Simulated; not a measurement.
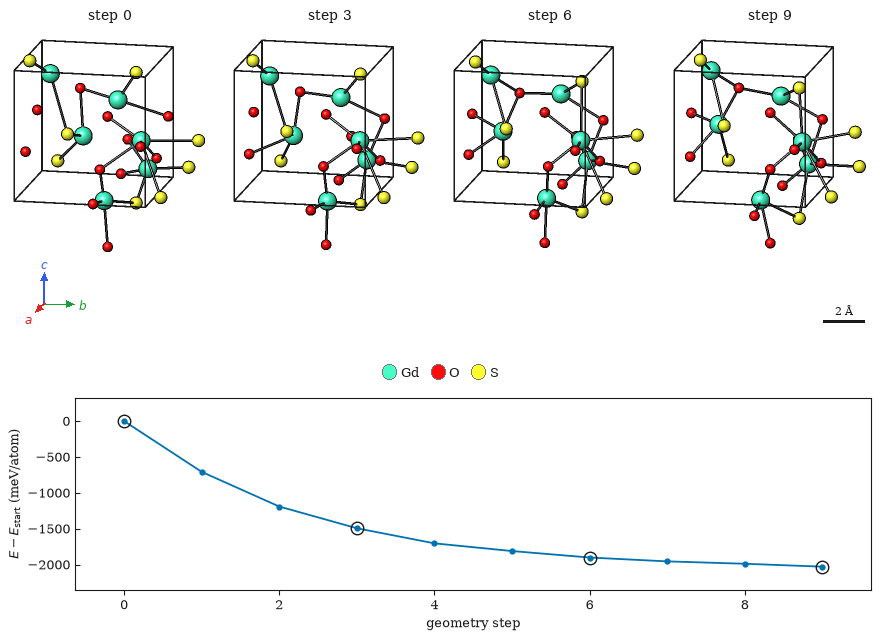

Frames of a relaxation of an amorphous cell of composition Gd$_{2}$SO$_{2}$ (coarse preliminary run), marked on the history of the run. The picture is a ball-and-stick view of the cell of the calculation, seen from a free direction.

Level of theory: DFT PBE, scalar-relativistic, plane waves, PAW. Settings: plane-wave cutoff 420 eV; k-point mesh 1 × 1 × 1; occupations gaussian; smearing width 0.1 eV; collinear spin; atoms relaxed in a fixed cell; force threshold 0.3 eV/Å; at most 10 steps.

> What happens along the run?

The relaxation stopped without meeting its thresholds, so the last structure isn't shown to be converged. It used up its limit of 10 steps. The energy falls by 2029 meV per atom in 9 geometry steps. Largest force component: 15 eV/Å at the start, 0.93 eV/Å at the end. The largest move is that of a Gd atom, 1.37 Å roughly along [0 −3 1]. By element the largest moves are Gd 1.37 Å, S 1.02 Å, O 0.85 Å. The lattice vectors keep their values. Some distances before and after: Gd–S 5.230 → 3.447 Å, Gd–O 3.619 → 2.171 Å, Gd–S 3.829 → 2.499 Å, Gd–Gd 4.711 → 3.444 Å. New bonds form, among them: Gd–O (2.85 → 2.34 Å), Gd–O (2.95 → 2.05 Å), Gd–O (2.96 → 2.45 Å), Gd–O (3.13 → 2.22 Å). Among the angles between lasting bonds that change: O–Gd–O 173.9° → 131.0°, S–Gd–S 127.5° → 88.2°, Gd–S–Gd 117.9° → 79.4°. Cost: 34 s on 8 threads of Arm Neoverse N1, on a shared host, peak memory 0.56 GiB. From step 0 to 3: an S atom moves most (0.54 Å), energy −1494 meV per atom. From step 3 to 6: a Gd atom moves most (0.57 Å), energy −408 meV per atom. From step 6 to 9: an O atom moves most (0.52 Å), energy −127 meV per atom.

Limits of the set-up: the periodic images lie only 6.7 Å apart, so the values are limited by the cell's size.
